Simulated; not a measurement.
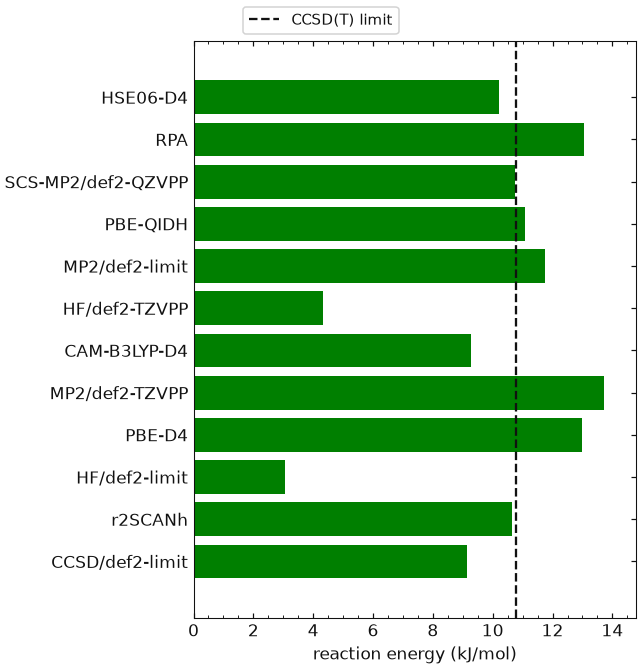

Electronic reaction energy of InH₂OCl ([OH][InH][Cl]) + SnNH₅ ([NH2][SnH3]) → InH₂Cl ([Cl][InH2]) + SnNH₅O ([NH2][SnH2][OH]) (SMILES in brackets) at several levels (functionals in def2-TZVPP unless a basis is named), isolated molecules at PBE0-D4 triple-zeta geometries, minima by their frequencies, no zero-point or thermal terms. The line is frozen-core CCSD(T) at the basis limit (MP2 extrapolated from triple and quadruple zeta, plus CCSD(T) less MP2 in a smaller set). RPA and PBE-QIDH hold a correlation term that converges slowly with the basis, so part of the distance to the limit is basis error. No dispersion term is added to PBE-QIDH and r2SCANh. The distance of SCS-MP2/def2-QZVPP and MP2/def2-TZVPP to the limit includes basis error. Core potentials past Kr.

> What do zero-point energy and temperature add?

Zero-point change −3.2 kJ/mol; at 298.15 K and 1 bar the CCSD(T) limit plus thermal terms gives an enthalpy of reaction of 8.8 and a free energy of 7.1 kJ/mol (harmonic PBE0-D4 modes, ideal gas).

> Give the values.

| level | kJ/mol | less CCSD(T) limit |
| --- | --- | --- |
| HSE06-D4 | 10.2 | −0.6 |
| RPA | 13.1 | 2.3 |
| SCS-MP2/def2-QZVPP | 10.7 | 0.0 |
| PBE-QIDH | 11.1 | 0.3 |
| MP2/def2-limit | 11.7 | 1.0 |
| HF/def2-TZVPP | 4.3 | −6.5 |
| CAM-B3LYP-D4 | 9.3 | −1.5 |
| MP2/def2-TZVPP | 13.7 | 2.9 |
| PBE-D4 | 13.0 | 2.2 |
| HF/def2-limit | 3.1 | −7.7 |
| r2SCANh | 10.6 | −0.2 |
| CCSD/def2-limit | 9.2 | −1.6 |
| CCSD(T) limit | 10.8 | 0.0 |

Known limits of this run: outer-core shells are correlated without core-valence functions, which makes the correlated values less sure; spin-orbit coupling is left out, and with In and Sn it can shift these values.
